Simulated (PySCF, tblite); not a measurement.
**C₆H₁₁BF₂Se: geometry, infrared bands and NMR shifts**

What infrared bands and NMR shifts should C₆H₁₁BF₂Se (`CCC[C@@H]1[C@@H]([SeH])[C@H]1B(F)F`) show?

Computed with tblite 0.8.0 and PySCF 2.14.0, with density-fitted response routines of our own, on a single molecule in the gas phase. Atoms are numbered from 0 throughout.

### Step 1. The molecule as given

21 atoms, charge 0, multiplicity 1; geometry from: force field or distance geometry start.

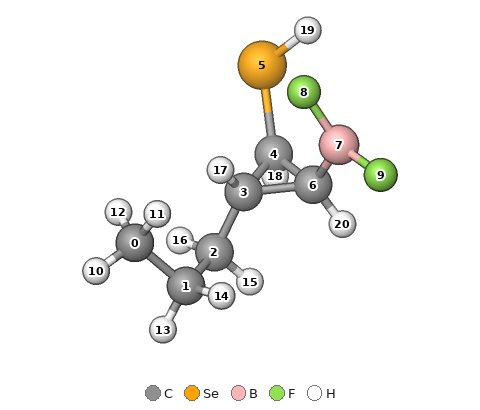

The starting geometry (carbon grey, selenium orange, boron pink, fluorine green, hydrogen white), atoms numbered.

### Step 2. Geometry optimisation with GFN2-xTB

The job: settings as JSON, then the geometry in Å.

```
{"job": {"kind": "relax", "xc": "GFN2-xTB", "basis": "xTB"}, "charge": 0, "multiplicity": 1}
C      2.464500    -0.019800     0.703900
C      1.967200     0.680500    -0.582300
C      0.856300    -0.160300    -1.116800
C     -0.282300    -0.245900    -0.127000
C     -1.452800    -1.062900    -0.557900
Se    -2.300100    -2.246600     0.716300
C     -1.591400     0.432300    -0.422300
B     -2.291200     1.055900     0.861700
F     -2.204300     0.372900     2.138200
F     -2.500900     2.481600     0.885400
H      3.543100     0.117500     0.790000
H      1.875900     0.415900     1.551900
H      2.239200    -1.102200     0.624400
H      2.834900     0.753000    -1.256700
H      1.604800     1.720700    -0.337400
H      0.484800     0.237600    -2.092400
H      1.184200    -1.191200    -1.322200
H      0.026000    -0.192600     0.927000
H     -1.413700    -1.470400    -1.601900
H     -3.348700    -1.565800     1.581100
H     -1.704300     1.006600    -1.363500
```

Launch:

```bash
> OMP_NUM_THREADS=1 python probes_run.py task.json out
```

One launch serves the whole session: the jobs run in the order shown.

What it wrote:

```text
step      E/eV     max force
  0    -880.54314    3.531
  1    -881.07566    2.435
  2    -881.33890    2.961
  3    -881.46104    0.786
  4    -881.52886    0.519
  5    -881.57954    0.898
  6    -881.60840    0.708
  7    -881.63712    0.361
  8    -881.65509    0.335
  9    -881.67015    0.334
 10    -881.68177    0.295
 11    -881.69250    0.233
 12    -881.70121    0.237
 13    -881.70910    0.207
 14    -881.71730    0.258
 15    -881.72601    0.223
 16    -881.73396    0.238
 17    -881.73968    0.188
 18    -881.74338    0.132
 19    -881.74620    0.133
 20    -881.74850    0.143
 21    -881.75060    0.165
 22    -881.75282    0.145
 23    -881.75513    0.165
 24    -881.75719    0.116
 25    -881.75895    0.131
 26    -881.76078    0.146
 27    -881.76295    0.142
 28    -881.76555    0.151
 29    -881.76843    0.145
 30    -881.77132    0.138
 31    -881.77425    0.169
 32    -881.77755    0.160
 33    -881.78116    0.137
 34    -881.78447    0.160
 35    -881.78730    0.137
 36    -881.79010    0.151
 37    -881.79322    0.150
 38    -881.79655    0.118
 39    -881.79965    0.174
 40    -881.80233    0.165
 41    -881.80294    0.225
 42    -881.80763    0.173
 43    -881.81128    0.134
 44    -881.81876    0.128
 45    -881.82344    0.185
 46    -881.82649    0.165
 47    -881.83057    0.147
 48    -881.83312    0.118
 49    -881.83619    0.131
 50    -881.83886    0.133
 51    -881.84176    0.132
 52    -881.84455    0.129
 53    -881.84808    0.155
 54    -881.85102    0.160
 55    -881.85548    0.162
 56    -881.85958    0.149
 57    -881.86310    0.218
 58    -881.86717    0.183
 59    -881.87111    0.112
 60    -881.87547    0.116
 61    -881.87728    0.134
 62    -881.87907    0.122
 63    -881.88048    0.086
 64    -881.88175    0.060
 65    -881.88255    0.057
 66    -881.88324    0.067
 67    -881.88413    0.078
 68    -881.88541    0.080
 69    -881.88732    0.102
 70    -881.88914    0.118
 71    -881.89075    0.116
 72    -881.89221    0.089
 73    -881.89342    0.069
 74    -881.89426    0.071
 75    -881.89500    0.062
 76    -881.89570    0.054
 77    -881.89631    0.050
 78    -881.89691    0.043
 79    -881.89749    0.050
 80    -881.89806    0.051
 81    -881.89859    0.052
 82    -881.89905    0.048
 83    -881.89948    0.049
 84    -881.89996    0.051
 85    -881.90042    0.047
 86    -881.90081    0.040
 87    -881.90113    0.030
 88    -881.90143    0.036
 89    -881.90171    0.037
 90    -881.90195    0.030
 91    -881.90212    0.026
 92    -881.90228    0.030
 93    -881.90246    0.029
 94    -881.90263    0.033
 95    -881.90277    0.033
 96    -881.90289    0.028
 97    -881.90301    0.030
 98    -881.90312    0.028
 99    -881.90321    0.025
100    -881.90330    0.023
101    -881.90340    0.020
102    -881.90353    0.022
103    -881.90364    0.021
104    -881.90374    0.021
105    -881.90384    0.022
106    -881.90397    0.026
107    -881.90413    0.031
108    -881.90428    0.034
109    -881.90440    0.030
110    -881.90452    0.024
111    -881.90464    0.025
112    -881.90477    0.027
113    -881.90489    0.025
114    -881.90500    0.026
115    -881.90511    0.026
116    -881.90525    0.023
117    -881.90539    0.026
118    -881.90550    0.022
119    -881.90557    0.015
120    -881.90562    0.015
121    -881.90567    0.013
122    -881.90574    0.020
123    -881.90583    0.027
124    -881.90598    0.039
125    -881.90619    0.041
126    -881.90643    0.030
127    -881.90664    0.030
128    -881.90678    0.024
129    -881.90692    0.027
130    -881.90707    0.024
131    -881.90723    0.027
132    -881.90738    0.027
133    -881.90753    0.024
134    -881.90770    0.026
135    -881.90796    0.034
136    -881.90828    0.048
137    -881.90863    0.049
138    -881.90889    0.049
139    -881.90915    0.044
140    -881.90937    0.033
141    -881.90962    0.032
142    -881.90974    0.030
143    -881.90992    0.024
144    -881.91007    0.026
145    -881.91023    0.029
146    -881.91039    0.030
147    -881.91055    0.030
148    -881.91068    0.022
149    -881.91078    0.022
150    -881.91085    0.022
151    -881.91088    0.020
152    -881.91094    0.014
153    -881.91098    0.012
154    -881.91102    0.013
155    -881.91104    0.012
156    -881.91107    0.011
157    -881.91109    0.008
```

Relaxation path: (not every step is listed)

```
step  energy from step 0 (eV)  largest force (eV/Å)
   0                   0.0000                3.5315
   1                  -0.5325                2.4353
   2                  -0.7958                2.9608
   3                  -0.9179                0.7859
   4                  -0.9857                0.5193
   5                  -1.0364                0.8984
   6                  -1.0653                0.7081
   7                  -1.0940                0.3607
   8                  -1.1119                0.3354
  22                  -1.2097                0.1453
  36                  -1.2470                0.1506
  50                  -1.2957                0.1329
  64                  -1.3386                0.0597
  78                  -1.3538                0.0433
  92                  -1.3591                0.0304
 106                  -1.3608                0.0258
 120                  -1.3625                0.0147
 134                  -1.3646                0.0260
 148                  -1.3675                0.0216
 152                  -1.3678                0.0137
 153                  -1.3678                0.0122
 154                  -1.3679                0.0134
 155                  -1.3679                0.0121
 156                  -1.3679                0.0108
 157                  -1.3679                0.0083
```

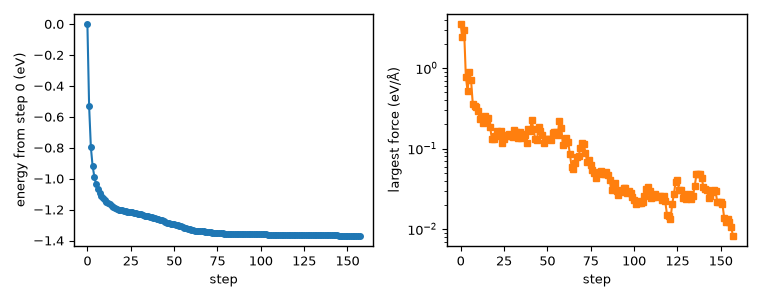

Energy and force, step by step.

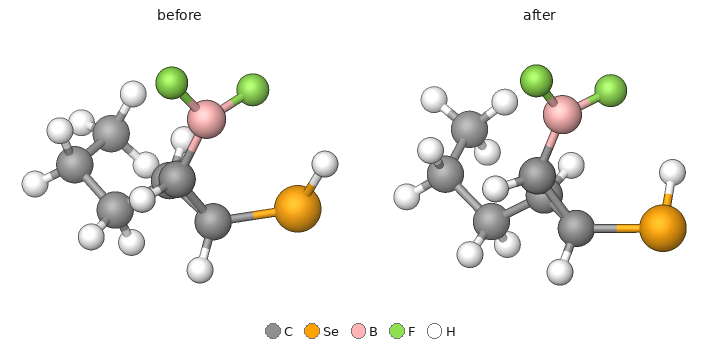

Before and after, at one scale.

Close pairs (by a distance rule), those that changed most:

```
   bond  before (Å)  after (Å)  change (Å)
  B7–F8       1.450      1.324      -0.126
  B7–F9       1.441      1.318      -0.123
Se5–H19       1.520      1.440      -0.080
  C6–B7       1.590      1.545      -0.045
  C1–C2       1.492      1.532      +0.040
 C4–H18       1.121      1.085      -0.037
 C1–H14       1.128      1.092      -0.036
 C0–H11       1.120      1.087      -0.033
```

The next job starts from the end point, and lists it.

### Step 3. Harmonic vibrations with GFN2-xTB

The job: settings as JSON, then the geometry in Å.

```
{"job": {"kind": "ir", "xc": "GFN2-xTB", "basis": "xTB"}, "charge": 0, "multiplicity": 1}
C      2.442885     0.261624     0.756430
C      1.843590     0.556183    -0.613551
C      0.832071    -0.502388    -1.063562
C     -0.385433    -0.547391    -0.174109
C     -1.722746    -0.886593    -0.705636
Se    -2.970799    -2.040408     0.240546
C     -1.441696     0.552260    -0.298495
B     -2.005918     1.202764     0.984034
F     -2.140733     0.537621     2.121408
F     -2.342483     2.474649     1.059117
H      3.227170     0.979073     0.984996
H      1.689128     0.329462     1.536723
H      2.875387    -0.736451     0.777320
H      2.647033     0.598948    -1.351782
H      1.355811     1.533244    -0.593087
H      0.521708    -0.285793    -2.088146
H      1.309437    -1.485535    -1.057402
H     -0.179977    -0.867410     0.841285
H     -1.830008    -1.063660    -1.770245
H     -2.427398    -1.815882     1.555007
H     -1.305951     1.222627    -1.141321
```

What it wrote:

```text
mode    cm-1     km/mol
  1      31.7      0.06
  2      53.2      0.04
  3      68.7      1.42
  4      81.3      1.37
  5     100.3      0.67
  6     147.1      1.28
  7     179.2      0.97
  8     208.2     19.75
  9     248.0      0.44
 10     260.8      2.08
 11     291.5      0.50
 12     358.1     12.61
 13     384.9      5.22
 14     453.6      3.20
 15     502.7     10.99
 16     541.8     58.66
 17     599.0     20.22
 18     735.7     19.01
 19     782.4      4.53
 20     785.6     17.99
 21     853.2     16.67
 22     902.4     15.93
 23     931.5      5.24
 24     965.3     26.67
 25     991.8     11.44
 26    1024.5     20.25
 27    1044.6      0.78
 28    1086.5      1.71
 29    1099.1      9.63
 30    1123.2      4.32
 31    1145.6      4.00
 32    1179.3      0.64
 33    1212.2    153.06
 34    1225.0      2.89
 35    1242.5     40.99
 36    1264.4    269.59
 37    1268.3     21.02
 38    1315.8    248.85
 39    1334.3     94.75
 40    1349.4      4.36
 41    1417.9      6.17
 42    1424.9     88.96
 43    1477.2      2.27
 44    1488.6      0.16
 45    1502.0      3.14
 46    1511.4      3.16
 47    2100.3    310.11
 48    2965.5      7.74
 49    2974.6     34.75
 50    2981.3     40.58
 51    2987.7     40.85
 52    3017.0      8.86
 53    3031.5      2.44
 54    3033.5     40.19
 55    3038.6     33.70
 56    3042.1     54.70
 57    3047.4     36.61
```

Which atoms move in the most intense modes:

```
cm⁻¹  km/mol                                 atoms
 542    58.7                      B7 56 %, C4 12 %
1212   153.1  H20 36 %, B7 26 %, H18 13 %, F9 11 %
1264   269.6                      B7 60 %, F8 15 %
1316   248.8  B7 30 %, H16 14 %, H20 10 %, C6 10 %
1334    94.8           H15 25 %, H16 21 %, C2 21 %
1425    89.0             C3 39 %, C6 19 %, C4 15 %
2100   310.1                              H19 99 %
3042    54.7          H17 37 %, H10 30 %, H20 19 %
```

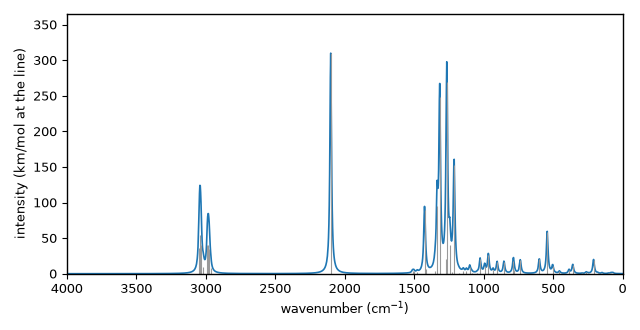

The infrared spectrum from these modes, unscaled. Lines are broadened to a width of 14 cm⁻¹ (Lorentzian).

### Step 4. Nuclear shieldings: PBE0/pcSseg-1

Settings changed since step 3:

```diff
@@ -1,2 +1,2 @@
-{"job": {"kind": "ir", "xc": "GFN2-xTB", "basis": "xTB"}, "charge": 0, "multiplicity": 1}
+{"job": {"kind": "nmr", "xc": "PBE0", "basis": "pcSseg-1"}, "charge": 0, "multiplicity": 1}
 C      2.442885     0.261624     0.756430
```

With the program's defaults for keys left out, this is: GIAO PBE0/pcSseg-1 NMR shielding, non-relativistic, gas phase.

What it wrote:

```text
coarse grid: 81384 points
cycle   1  E = -2860.2670688086  dE =  2.419e-01  |g| = 9.314e-01  |ddm| = 4.153e+00
cycle   2  E = -2860.2284889450  dE =  3.858e-02  |g| = 9.575e-01  |ddm| = 9.432e-01
cycle   3  E = -2860.3583085966  dE = -1.298e-01  |g| = 1.682e-01  |ddm| = 6.000e-01
cycle   4  E = -2860.3621694578  dE = -3.861e-03  |g| = 4.167e-02  |ddm| = 1.142e-01
cycle   5  E = -2860.3624448029  dE = -2.753e-04  |g| = 1.063e-02  |ddm| = 3.748e-02
cycle   6  E = -2860.3624734747  dE = -2.867e-05  |g| = 1.979e-03  |ddm| = 1.336e-02
cycle   7  E = -2860.3624743104  dE = -8.357e-07  |g| = 9.842e-04  |ddm| = 3.032e-03
final grid: 173832 points
cycle   8  E = -2860.3624258420  dE =  1.318e-07  |g| = 1.413e-03  |ddm| = 3.467e-03
cycle   9  E = -2860.3624251770  dE =  6.649e-07  |g| = 2.148e-03  |ddm| = 3.448e-03
cycle  10  E = -2860.3624263297  dE = -1.153e-06  |g| = 1.235e-04  |ddm| = 2.119e-03
cycle  11  E = -2860.3624263335  dE = -3.814e-09  |g| = 1.097e-05  |ddm| = 1.172e-04
cycle  12  E = -2860.3624263336  dE = -1.819e-11  |g| = 6.066e-06  |ddm| = 1.621e-05
converged SCF energy = -2860.3624263336

GIAO shielding tensors (ppm)
atom      isotropic    diamagn.    paramagn.     s11        s22        s33       span
  0 C      172.322     248.314     -75.992    158.422    172.274    186.271     27.848
  1 C      161.915     247.974     -86.059    156.611    156.886    172.248     15.637
  2 C      147.751     246.335     -98.583    131.545    150.481    161.228     29.682
  3 C      150.975     247.649     -96.674    116.336    148.776    187.812     71.476
  4 C      156.424     254.826     -98.402    133.220    144.818    191.233     58.013
  5 Se    1744.852    2996.358   -1251.506   1376.282   1529.090   2329.182    952.900
  6 C      173.713     258.363     -84.651    138.027    163.657    219.454     81.426
  7 B       72.652     194.551    -121.900     41.579     80.735     95.641     54.061
  8 F      246.528     471.499    -224.971     90.602    279.699    369.283    278.681
  9 F      237.055     466.858    -229.803     52.329    299.808    359.027    306.699
 10 H       30.492      28.470       2.022     25.857     27.262     38.356     12.498
 11 H       30.577      32.113      -1.536     25.202     31.810     34.718      9.516
 12 H       30.995      30.016       0.979     26.915     28.726     37.343     10.428
 13 H       30.194      30.027       0.166     24.467     28.334     37.780     13.313
 14 H       30.463      32.719      -2.256     25.890     30.633     34.867      8.977
 15 H       31.025      32.484      -1.459     25.090     31.400     36.586     11.496
 16 H       29.620      31.433      -1.813     24.575     28.944     35.341     10.766
 17 H       30.444      34.091      -3.647     23.496     33.173     34.663     11.167
 18 H       30.042      32.783      -2.741     22.048     28.931     39.147     17.098
 19 H       29.373      29.499      -0.126     19.740     28.285     40.093     20.353
 20 H       31.589      34.134      -2.545     25.746     28.680     40.341     14.595
```

Wall time 2.1 min (1 thread of Arm Neoverse N1, shared host); peak memory 1.2 GiB.

Shifts follow as δ = σ(reference) − σ, with reference shieldings (ppm) from runs at the same level and on the same kind of geometry: ¹H TMS 31.72, ¹³C TMS 186.9, ¹⁹F CFCl3 170.9, ¹¹B BF3·OEt2 100.1, ⁷⁷Se Me2Se 1758. The references are single molecules in the gas phase, so shifts against H2O, NH3, PH3, H3PO4 or CFCl3 are not on the usual liquid scales and can be off by tens of ppm. Atoms listed in one row are averaged.

```
        atoms                               environment  σ (ppm)  δ (ppm)
           C2                                   sp3 CH2    147.8     39.2
           C3                three-membered-ring carbon    151.0     36.0
           C4                three-membered-ring carbon    156.4     30.5
           C1                                   sp3 CH2    161.9     25.0
           C0                             methyl carbon    172.3     14.6
           C6                three-membered-ring carbon    173.7     13.2
          H19        hydrogen on a selenium bonded to C    29.37     2.34
          H16                    hydrogen on an sp3 CH2    29.62     2.10
          H18  hydrogen on a three-membered-ring carbon    30.04     1.67
          H13                    hydrogen on an sp3 CH2    30.19     1.52
          H17  hydrogen on a three-membered-ring carbon    30.44     1.27
          H14                    hydrogen on an sp3 CH2    30.46     1.25
H10, H11, H12               hydrogen on a methyl carbon    30.69     1.03
          H15                    hydrogen on an sp3 CH2    31.03     0.69
          H20  hydrogen on a three-membered-ring carbon    31.59     0.13
          Se5                   selenium bonded to C, H     1745       13
           B7                    boron bonded to C, 2 F     72.7     27.4
       F8, F9                      fluorine bonded to B    241.8    -70.8
```

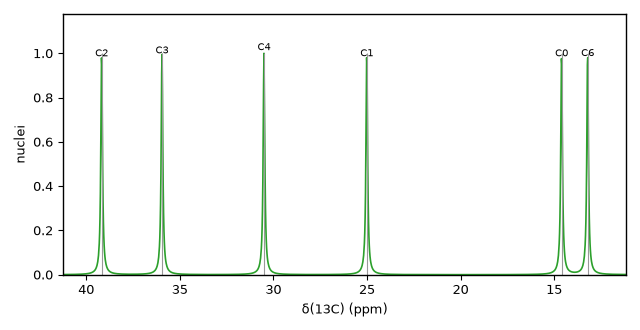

¹³C lines at the computed shifts, without couplings. Lines are broadened to a width of 0.10 ppm (Lorentzian).

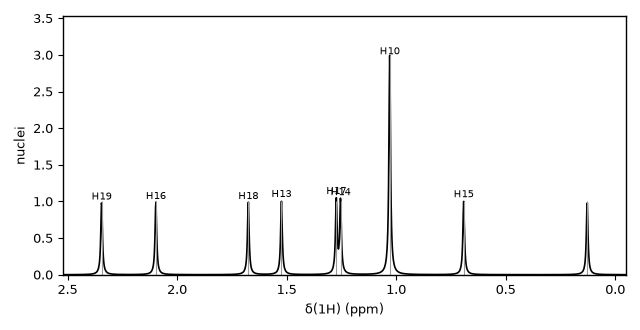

¹H lines at the computed shifts, without couplings. Lines are broadened to a width of 0.01 ppm (Lorentzian).

Charges from the same density, by scheme (e):

```
 atoms  Mulliken    IAO  Hirshfeld  ESP fit
    C0     -0.29  -0.42      -0.12    -0.37
    C1     -0.26  -0.25      -0.06     0.28
    C2     -0.14  -0.25      -0.06    -0.25
    C3     -0.22  -0.10      -0.03    -0.05
    C4     -0.26  -0.23      -0.05    -0.53
   Se5     -0.07   0.02      -0.01    -0.16
    C6     -0.37  -0.34      -0.13    -0.11
    B7      0.80   0.72       0.30     0.61
F8, F9     -0.29  -0.32      -0.14    -0.28
```

IAO charges:

C0 -0.42; C1 -0.25; C2 -0.25; C3 -0.10; C4 -0.23; Se5 0.02; C6 -0.34; B7 0.72; F8 -0.32; F9 -0.31; H10 0.15; H11 0.13; H12 0.14; H13 0.14; H14 0.13; H15 0.13; H16 0.14; H17 0.14; H18 0.17; H19 0.06; H20 0.16

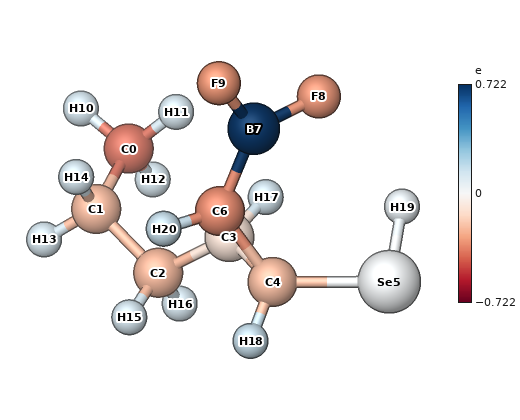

IAO charges, as colours on the atoms.

Mayer bond orders: C0–C1 1.05, C1–C2 1.04, C2–C3 1.01, C3–C4 0.90, C4–Se5 1.03, C4–C6 0.87, C6–B7 0.96, B7–F8 1.08, B7–F9 1.13, C6–C3 0.86.

Ring of atoms C3, C4, C6: NICS(0) -45.0, NICS(1) -8.6, NICS(1)zz -21.6 ppm (means of both faces).

In rings of three or four atoms NICS is ruled by the nearby σ bonds, so it says little on aromaticity.

### Step 5. Results

| quantity | value |
| --- | --- |
| strongest single infrared mode (GFN2-xTB) | 2100 cm⁻¹, 310 km/mol |
| zero-point energy (GFN2-xTB) | 100.7 kcal/mol |
| ¹³C shifts against TMS (PBE0/pcSseg-1) | 39.2, 36.0, 30.5, 25.0, 14.6, 13.2 ppm |
| ¹H shifts against TMS (PBE0/pcSseg-1, means over atoms taken as alike) | 2.34, 2.10, 1.67, 1.52, 1.27, 1.25, 1.03, 0.69, 0.13 ppm |
| ⁷⁷Se shifts against Me2Se (PBE0/pcSseg-1) | 13 ppm |
| ¹¹B shifts against BF3·OEt2 (PBE0/pcSseg-1) | 27.4 ppm |
| ¹⁹F shifts against CFCl3 (PBE0/pcSseg-1, means over atoms taken as alike) | -70.8 ppm |

What this shows: Over 157 steps the energy fell by 1.368 eV; of the close pairs, B7–F8 changed most, 1.450 to 1.324 Å. No mode is imaginary among the 57: a minimum at this level. The strongest single mode, at 2100 cm⁻¹, moves mainly H19. GFN2-xTB is a fitted tight-binding method: band positions and strengths are rough. Its intensities can rank the bands wrongly. At PBE0/pcSseg-1: The largest span, 953 ppm, is at Se5, where the paramagnetic term is -1252 ppm. Spin-orbit coupling is left out, which matters for shieldings and couplings at and beside the heavy atoms.
